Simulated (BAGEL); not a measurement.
# One shape, several levels: BH3S (SMILES BS)

We compute a comparison of 6 runs (HF/STO-3G, HF/6-31G, HF/cc-pVDZ, B3LYP/6-31G*, PBE0/def2-SVP) of BH3S. 

The results are computed with BAGEL 1.2.2.

7 further runs of the same task are left out: 1 that didn't finish, 6 set aside as unsound or not needed.

## 1. The structure to begin with

The species is BH3S (5 atoms), meant as a singlet with charge 0. SMILES: `BS`. The shape is that of a PBE0-D4/def2-TZVP optimisation.

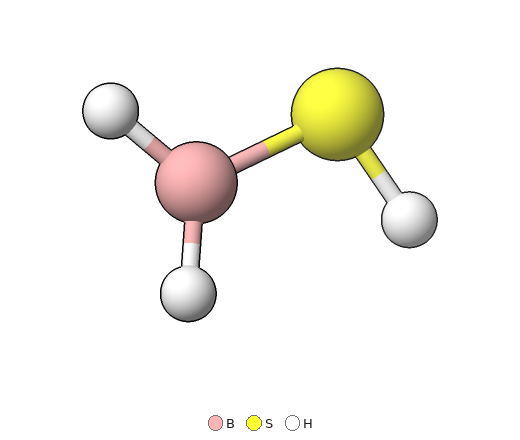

Viewed from a chosen angle; boron pink, sulfur yellow, hydrogen white.

## 2. A single-point energy at HF/STO-3G (run 1)

input.json

```json
{ "bagel": [

{
  "title": "molecule",
  "basis": "sto-3g",
  "df_basis": "qzvpp-jkfit",
  "angstrom": true,
  "geometry": [
    { "atom": "B", "xyz": [   -0.392100,   -0.421000,    0.088100 ] },
    { "atom": "S", "xyz": [    0.161700,    1.236900,   -0.154300 ] },
    { "atom": "H", "xyz": [   -1.562900,   -0.556400,    0.264200 ] },
    { "atom": "H", "xyz": [    0.367100,   -1.337600,    0.074200 ] },
    { "atom": "H", "xyz": [    1.476100,    1.004400,   -0.313600 ] }
  ]
},
{
  "title": "hf",
  "df": false
},
{
  "title": "print",
  "file": "orbitals.molden",
  "orbitals": true
}

]}
```

Launch:

```bash
BAGEL_NUM_THREADS=1 BAGEL input.json > input.out
```

What it wrote:

```text
* using 1 threads per process

  ===============================================================
  ===============================================================

  *** Geometry ***

  { "atom" : "B", "xyz" : [     -0.740962,     -0.795575,      0.166485 ] },
  { "atom" : "S", "xyz" : [      0.305569,      2.337402,     -0.291585 ] },
  { "atom" : "H", "xyz" : [     -2.953453,     -1.051444,      0.499266 ] },
  { "atom" : "H", "xyz" : [      0.693718,     -2.527698,      0.140218 ] },
  { "atom" : "H", "xyz" : [      2.789425,      1.898041,     -0.592618 ] },

  Number of auxiliary basis functions:      257

  Since a DF basis is specified, we compute 2- and 3-index integrals:
    o Being stored without compression. Storage requirement is 0.001 GB

  Number of basis functions:       17
  Number of electrons      :       24

    * METHOD: MOLECULE                             0.05

  *** RHF ***

  === Nuclear Repulsion ===
    43.0705489642

      * DIIS with orbital gradients will be used.

  === RHF iteration (sto-3g) ===
      0       -419.22968618          0.02445817           0.01
      1       -419.29579144          0.00468770           0.01
      2       -419.29982088          0.00117757           0.01
      3       -419.30003686          0.00021305           0.01
      4       -419.30004558          0.00003324           0.01
      5       -419.30004585          0.00000548           0.01
      6       -419.30004586          0.00000128           0.01
      7       -419.30004586          0.00000032           0.01
      8       -419.30004586          0.00000007           0.01
      9       -419.30004586          0.00000001           0.01
     10       -419.30004586          0.00000000           0.01
    * SCF iteration converged.

    * Permanent dipole moment:
           (   -0.342847,     0.022134,     0.045407) a.u.

    * METHOD: HF                                   0.15

    * METHOD: PRINT                                0.00

  ===============================================================
```

Wall time 0.35 s (1 thread of Arm Neoverse V1, shared host); peak memory 0.08 GiB.

## 3. The energy at HF/6-31G (run 2)

input.json

```json
{ "bagel" : [

{
  "title" : "molecule",
  "basis" : "6-31g",
  "df_basis" : "qzvpp-jkfit",
  "angstrom" : "false",
  "geometry" : [
    { "atom" : "B", "xyz" : [    -0.74096161,    -0.79557470,     0.16648487 ] },
    { "atom" : "S", "xyz" : [     0.30556871,     2.33740224,    -0.29158474 ] },
    { "atom" : "H", "xyz" : [    -2.95345296,    -1.05144362,     0.49926564 ] },
    { "atom" : "H", "xyz" : [     0.69371846,    -2.52769766,     0.14021768 ] },
    { "atom" : "H", "xyz" : [     2.78942473,     1.89804092,    -0.59261811 ] }
  ]
},

{
  "title" : "hf",
  "df" : "false"
},

{
  "title" : "print",
  "file" : "orbitals.molden",
  "orbitals" : "true"
}

]}
```

Launch:

```bash
BAGEL_NUM_THREADS=1 BAGEL input.json > input.out
```

What it wrote:

```text
* using 1 threads per process

  ===============================================================
  ===============================================================

  *** Geometry ***

  { "atom" : "B", "xyz" : [     -0.740962,     -0.795575,      0.166485 ] },
  { "atom" : "S", "xyz" : [      0.305569,      2.337402,     -0.291585 ] },
  { "atom" : "H", "xyz" : [     -2.953453,     -1.051444,      0.499266 ] },
  { "atom" : "H", "xyz" : [      0.693718,     -2.527698,      0.140218 ] },
  { "atom" : "H", "xyz" : [      2.789425,      1.898041,     -0.592618 ] },

  Number of auxiliary basis functions:      257

  Since a DF basis is specified, we compute 2- and 3-index integrals:
    o Being stored without compression. Storage requirement is 0.002 GB

  Number of basis functions:       28
  Number of electrons      :       24

    * METHOD: MOLECULE                             0.05

  *** RHF ***

  === Nuclear Repulsion ===
    43.0705490270

      * DIIS with orbital gradients will be used.

  === RHF iteration (6-31g) ===
      0       -420.39496968          0.05947855           0.05
      1       -423.36987361          0.05480943           0.05
      2       -423.83614596          0.01921519           0.05
[... 9 lines of this table left out ...]
     12       -423.90056990          0.00000001           0.04
    * SCF iteration converged.

    * Permanent dipole moment:
           (   -0.387666,     0.412903,     0.012617) a.u.

    * METHOD: HF                                   0.74

    * METHOD: PRINT                                0.00

  ===============================================================
```

It took 0.95 s on 1 thread of Arm Neoverse V1, shared host; peak memory 0.08 GiB.

Runs 3 to 5 aren't shown in full; the table further down has their settings and results.

## 4. The energy at PBE0/def2-SVP (density fitting with qzvpp-jkfit) (run 6)

input.json: that of step 3 with these lines changed.

```diff
@@ -4,5 +4,4 @@
   "title" : "molecule",
-  "basis" : "6-31g",
+  "basis" : "svp",
   "df_basis" : "qzvpp-jkfit",
-  "angstrom" : "false",
   "geometry" : [
@@ -16,12 +15,5 @@
 
-{
-  "title" : "hf",
-  "df" : "false"
-},
+{ "title" : "ks", "xc_func" : "pbe0" },
 
-{
-  "title" : "print",
-  "file" : "orbitals.molden",
-  "orbitals" : "true"
-}
+{ "title" : "print", "file" : "orbitals.molden", "orbitals" : true }
```

Launch:

```bash
BAGEL_NUM_THREADS=1 BAGEL input.json > input.out
```

What it wrote:

```text
* using 1 threads per process

  ===============================================================
  ===============================================================

  *** Geometry ***

  { "atom" : "B", "xyz" : [     -0.740962,     -0.795575,      0.166485 ] },
  { "atom" : "S", "xyz" : [      0.305569,      2.337402,     -0.291585 ] },
  { "atom" : "H", "xyz" : [     -2.953453,     -1.051444,      0.499266 ] },
  { "atom" : "H", "xyz" : [      0.693718,     -2.527698,      0.140218 ] },
  { "atom" : "H", "xyz" : [      2.789425,      1.898041,     -0.592618 ] },

  Number of auxiliary basis functions:      257

  Since a DF basis is specified, we compute 2- and 3-index integrals:
    o Being stored without compression. Storage requirement is 0.005 GB

  Number of basis functions:       47
  Number of electrons      :       24

    * METHOD: MOLECULE                             0.06

  *** Kohn-Sham DFT ***

    * Removing 7270 points whose weight is below 1.00e-10
    * Grid points: 67260

  === Nuclear Repulsion ===
    43.0705490270

       - DIIS with orbital gradients will be used.

  === KS iteration (pbe0 / svp) ===
      0       -407.12639476          0.10374971           0.12
      1       -408.07614406          0.16496368           0.09
      2       -411.62302010          0.13014387           0.08
[... 13 lines of this table left out ...]
     16       -424.52801490          0.00000001           0.09
    * SCF iteration converged.

    * Permanent dipole moment:
           (   -0.410953,     0.015293,     0.055543) a.u.

    * METHOD: KS                                   1.61

    * METHOD: PRINT                                0.01

  ===============================================================
```

It took 1.8 s on 1 thread of Arm Neoverse V1, shared host; peak memory 0.17 GiB.

## 5. Overview of the runs

```tsv
run	level	integral approximation	task	energy (Eh)	dipole moment (D)	wall time
1	HF/STO-3G	none	energy	-419.300046	0.88	0.35 s
2	HF/6-31G	none	energy	-423.900570	1.44	0.95 s
3	HF/cc-pVDZ (density fitting with cc-pvtz-jkfit)	cc-pvtz-jkfit	gradient	-423.977107	0.98	0.67 s
4	B3LYP/6-31G* (density fitting with qzvpp-jkfit, spherical functions)	qzvpp-jkfit	gradient	-424.853252	0.99	2.7 s
5	B3LYP/6-31G* (density fitting with qzvpp-jkfit, Cartesian functions)	qzvpp-jkfit	gradient	-424.856649	0.99	2.8 s
6	PBE0/def2-SVP (density fitting with qzvpp-jkfit)	qzvpp-jkfit	energy	-424.528015	1.05	1.8 s
```

## 6. Results

| quantity | value |
| --- | --- |
| run 6: total energy | -424.52801 Eh |
| run 6: dipole moment | 1.05 D |
| run 6: HOMO energy | -8.41 eV |
| run 6: LUMO energy | -1.13 eV |
| run 6: HOMO–LUMO gap | 7.28 eV |

The dipole moment (its size) runs from 0.88 D (HF/STO-3G) to 1.44 D (HF/6-31G). Over runs 1, 2, 6 the HOMO–LUMO gap runs from 7.28 eV (PBE0/def2-SVP) to 15.57 eV (HF/STO-3G). The two ends differ in method and basis. Totals of different functionals can't be ranked against each other. In run 1 the basis is minimal, so the values are rough. All runs together took 9.2 s, the longest 2.8 s.
